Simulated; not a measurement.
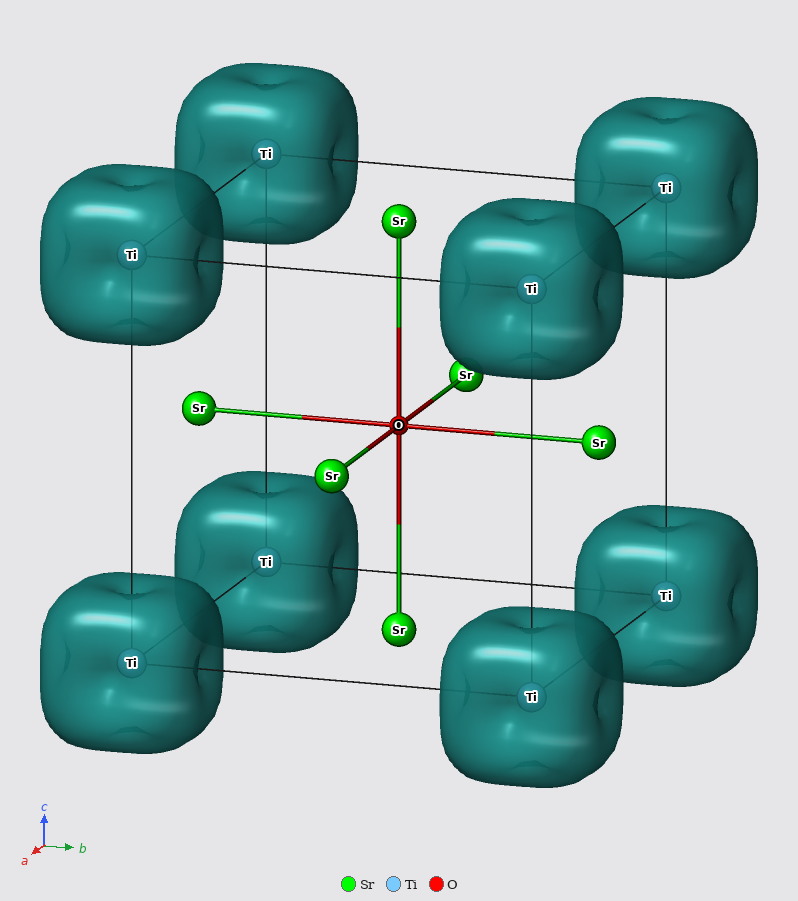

Figure. Sr3TiO. Isosurface of the spin density (up minus down) at +0.08 e/Å³ (teal), seen slightly off an axis. Sticks mark near contacts.

Space group Pm-3m; spin-polarised.

All numbers below come from DFT PBEsol, scalar-relativistic, plane waves, PAW.

```
CELL_PARAMETERS angstrom
5.17813 0.00000 0.00000
0.00000 5.17813 0.00000
0.00000 0.00000 5.17813
ATOMIC_POSITIONS crystal
Sr 0.00000 0.50000 0.50000
Sr 0.50000 0.00000 0.50000
Sr 0.50000 0.50000 0.00000
Ti 0.00000 0.00000 0.00000
O 0.50000 0.50000 0.50000
```

Which atoms carry the moments, and with what signs?

Answer. The largest spin moments sit on Ti: +2.3 μB in one cell of 5 atoms, with smaller moments on other sites: Sr (up to +0.06 μB): parallel main moments, as they must be, since the calculation's own cell holds one magnetic site. The cell of the calculation (5 atoms) carries 3.7 μB of net spin moment.

Timing: a run of the PBEsol cell relaxation behind this (5 atoms in its input) took 71 s (wall time) on 2 threads of Intel Xeon Platinum 8488C (Sapphire Rapids), with a peak memory of 0.62 GiB. The host was shared, and the program was a development build.
